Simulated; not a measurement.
# I(V) of Al(100) / 3.5 Å vacuum / Fe(100), part 2 of 2

Do two unlike metals across vacuum rectify? Test case: Al(100) / 3.5 Å vacuum / Fe(100).

unnamed code; plane-wave DFT, PBE, PAW files, collinear spin; density and current solved under bias between two reservoirs (Landauer), atoms on ideal sites; PAW set soft_1.

So far: Set-up; Current against voltage.

## (2) Current against voltage (continued)

Curves for up to five of the biases; the window between the two Fermi levels is ±V/2. The transmission per spin, zone mean, spin down by energy, zero at the mean Fermi level; read off at these points:

```csv
energy (eV),0 V,0.8 V,-0.8 V,1.6 V,-1.6 V
-1.000,-,-,-,0.0968,0.0399
-0.750,-,-,-,0.0564,0.137
-0.500,-,0.0938,0.156,0.0613,0.124
-0.250,0.163,0.0697,0.241,0.0595,0.196
-0.036,0.0995,0.147,0.210,0.148,0.234
0.000,0.130,0.141,0.211,0.188,0.213
0.108,0.176,0.0847,0.152,0.268,0.236
0.250,0.108,0.131,0.114,0.362,0.256
0.324,-,0.138,0.161,0.352,0.230
0.500,-,0.208,0.139,0.390,0.159
0.576,-,0.228,0.139,0.409,0.137
0.750,-,-,-,0.345,0.141
1.000,-,-,-,0.266,0.174
```

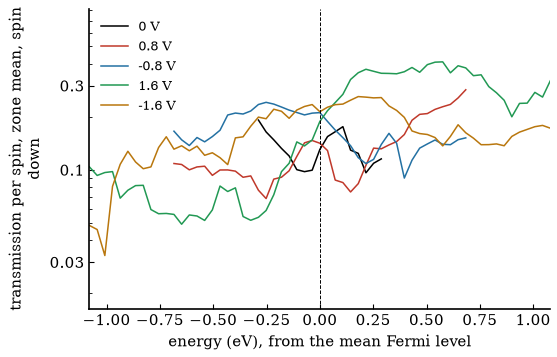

Transmission per spin, zone mean, spin down, plotted against energy.

Open channels of the leads at 0 V, zone mean against energy, zero at the Fermi level:

```csv
energy (eV),channels left up,channels_left down,channels right up,channels_right down
-0.288,1.62,1.62,2.17,1.30
-0.252,1.54,1.54,2.21,1.13
-0.216,1.56,1.56,2.17,1.03
-0.180,1.56,1.56,2.11,1.01
-0.144,1.60,1.60,2.13,1.01
-0.108,1.62,1.62,2.01,0.949
-0.072,1.66,1.66,1.99,0.949
-0.036,1.60,1.64,2.03,0.949
0.000,1.70,1.70,2.01,1.01
0.036,1.58,1.58,2.01,0.949
0.072,1.62,1.62,1.78,0.918
0.108,1.70,1.70,1.59,0.827
0.144,1.68,1.68,1.32,0.765
0.180,1.67,1.67,1.22,0.827
0.216,1.67,1.71,1.26,0.847
0.252,1.63,1.63,1.16,0.867
0.288,1.63,1.63,1.12,0.888
```

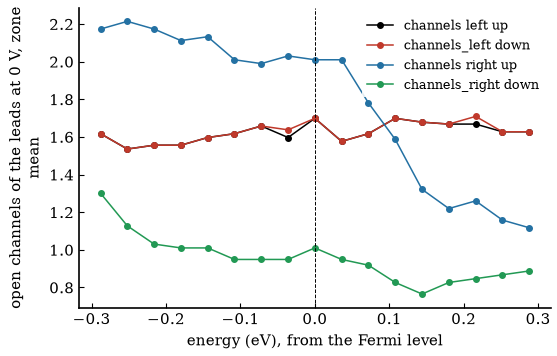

Open channels of the leads at 0 V, zone mean against energy.

Table of Hartree potential energy less that at 0 V, planar mean by z:

```csv
z (Å),0.8 V (eV),-0.8 V (eV),1.6 V (eV),-1.6 V (eV)
0,-0.00936,-0.00685,-0.00918,-0.00534
5,0.355,-0.370,0.716,-0.737
10,0.384,-0.371,0.774,-0.747
15,0.364,-0.361,0.725,-0.723
20,0.336,-0.314,0.660,-0.634
25,0.330,-0.306,0.647,-0.606
30,0.287,-0.258,0.506,-0.517
35,-0.268,0.235,-0.549,0.432
40,-0.374,0.317,-0.717,0.604
45,-0.377,0.351,-0.733,0.700
50,-0.398,0.397,-0.788,0.799
55,-0.407,0.406,-0.806,0.813
60,-0.216,0.210,-0.421,0.426
```

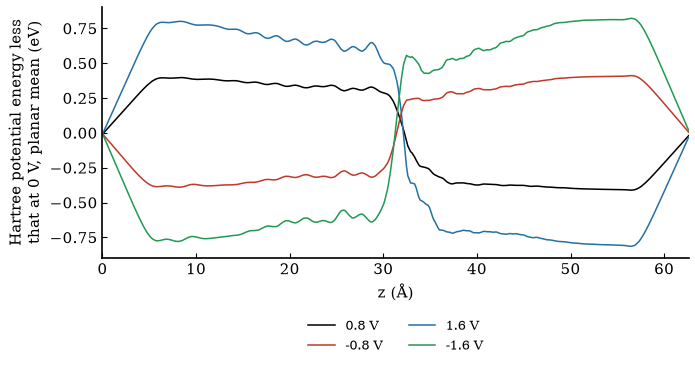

Hartree potential energy less that at 0 V, planar mean, plotted against z.

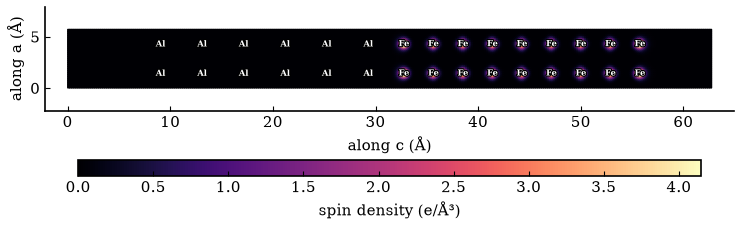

Spin density in the ca plane at fractional y = 0.500, with atoms of Al and Fe within 0.2 Å of it.

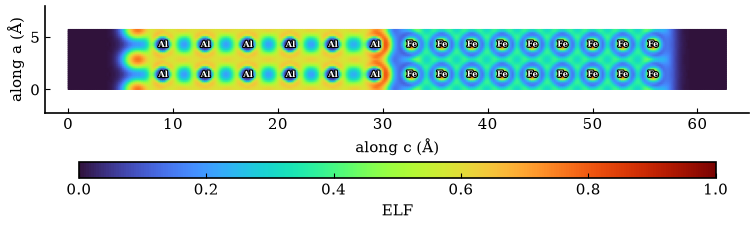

ELF in the ca plane at fractional y = 0.500, with atoms of Al and Fe within 0.2 Å of it. It is the smooth field of the valence electrons, not physical close to the nuclei.

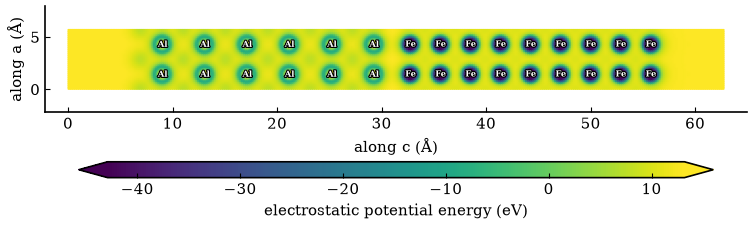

Electrostatic potential energy in the ca plane at fractional y = 0.500, with atoms of Al and Fe within 0.2 Å of it. With pseudopotentials it is smooth inside the atoms' cores, unlike the true potential.

The biased cycles converged, and the potential of a lead differs from one period to the next by at most 85 meV, more than the few hundredths of an eV wanted.

By hand: at 1.6 V the transmission averages 0.244 per spin between −V/2 and V/2, so I ≈ G0 T V = 7.748×10⁻⁵ S × 0.244 × 1.6 V = 3.0e-5 A, against 3.0e-5 A from the program's sum.

## (3) Slope of the curve

This step: plane-wave DFT, PBE, PAW files, collinear spin; density and current solved under bias between two reservoirs (Landauer), differences of the sweep; PAW set soft_1.

The dI/dV by differences by bias:

```csv
bias (V),dI/dV by differences (G0 a cell)
-1.200,0.239
-0.400,0.248
0.400,0.205
1.200,0.281
```

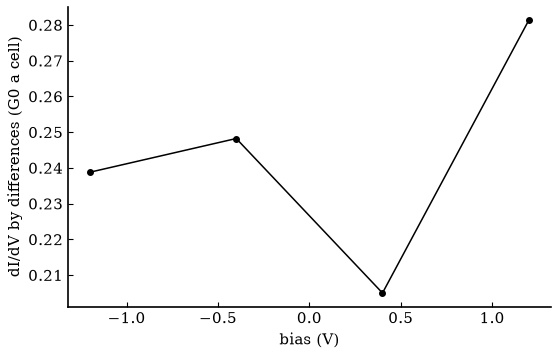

dI/dV by differences, plotted against bias.

Rectification, by row:

```csv
|V| (V),I(+V) / |I(-V)|
0.8,0.8258
1.6,0.9985
```

## (4) Summary of results

| Quantity | Value |
| --- | --- |
| conductance at 0 V | 2.0e14 S/m² |
| current density at -1.6 V | -3.68e14 A/m² |
| current density at -0.8 V | -1.88e14 A/m² |
| current density at 0.8 V | 1.55e14 A/m² |
| current density at 1.6 V | 3.68e14 A/m² |
| voltage drop at 1.6 V | 1.37 V |

**Reading.** The junction passes 3.7e14 A/m² at 1.6 V and has a conductance of 2.0e14 S/m² at 0 V. With 0.22 G0 per surface cell the junction lies between tunnelling and contact. 85.3 % of the bias falls between the cuts in the two leads at 1.6 V, the rest at the reservoirs. From 0.8 to 1.6 V in size, I/V changes by a factor of 1.2 on the positive branch (superlinear) and 0.98 on the negative one (near linear). At ±1.6 V the two directions differ by 0.15 % (6.6 % on the half mesh), too little to show a rectification. The leads' potential fails to repeat by up to 85 meV, more than the few hundredths of an eV wanted. On every other k-point the current differs by up to 11 % (at -0.8 V), so the mesh isn't converged. One magnetic start was tried, and the two spins conduct in parallel without mixing.

Measured cost of a run of the study that this comes from (SCF and current under bias, PBE, spin-polarised, Al12Fe17, 29 atoms, k-mesh 7×7×1, cutoff 420 eV): 31 min on 4 threads of Intel Xeon Platinum 8375C at 2.90GHz (Ice Lake), shared host.

[Logs are printed without paths, hosts, clocks, repeated set-up lines and the standing remarks that a program may print on its own settings, such as how far it seeks lower states.]

[Hosts, paths, dates, database ids (printed as entryN), source tags and the programs' standing remarks are cut or masked in the printed files.]
